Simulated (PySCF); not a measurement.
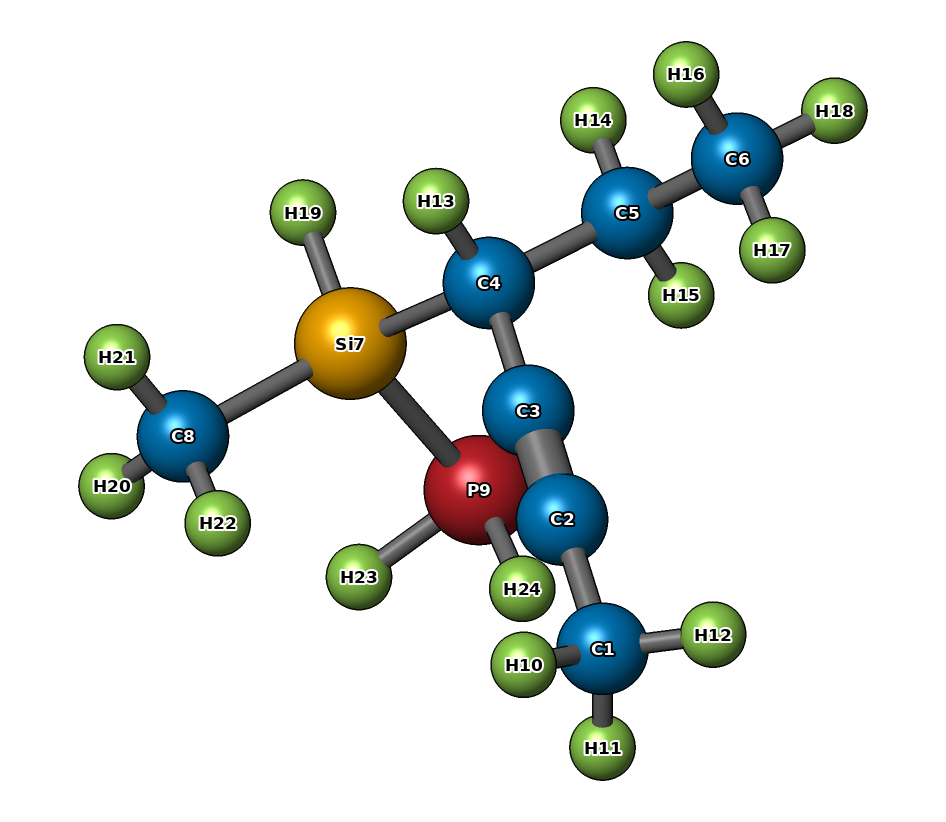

The thickness of each stick grows with its Mayer bond order. Computed geometry: GFN2-xTB optimisation. No frequency run is at hand to confirm it as a minimum. Level of theory: PBE0/pcSseg-1 (PySCF 2.14.0).

> Which bond between heavy atoms has the lowest Mayer bond order?

C4–Si7, 0.84, at 1.926 Å.

List the Mayer bond orders of C1–C2, C2–C3, C3–C4, C4–C5, C4–Si7, C5–C6, Si7–C8, Si7–P9 (bonds between heavy atoms, one of each equivalent set).

```json
{"bond": "C1–C2", "Mayer order": "1.24", "length (Å)": "1.449"}
{"bond": "C2–C3", "Mayer order": "2.61", "length (Å)": "1.200"}
{"bond": "C3–C4", "Mayer order": "1.00", "length (Å)": "1.447"}
{"bond": "C4–C5", "Mayer order": "1.03", "length (Å)": "1.532"}
{"bond": "C4–Si7", "Mayer order": "0.84", "length (Å)": "1.926"}
{"bond": "C5–C6", "Mayer order": "1.06", "length (Å)": "1.524"}
{"bond": "Si7–C8", "Mayer order": "0.95", "length (Å)": "1.907"}
{"bond": "Si7–P9", "Mayer order": "1.03", "length (Å)": "2.250"}
```

The geometry is semi-empirical. Around P, Si such bond lengths and angles can be off by a tenth of an ångström or more and by several degrees, and values that hang on the shape move with them.

Cost: the PBE0/pcSseg-1 NMR shielding run behind this (24 atoms in its input) needed 2.3 min on one thread of Intel Xeon at 2.7 GHz, with a peak memory of 1.1 GiB. The host was shared with other jobs.
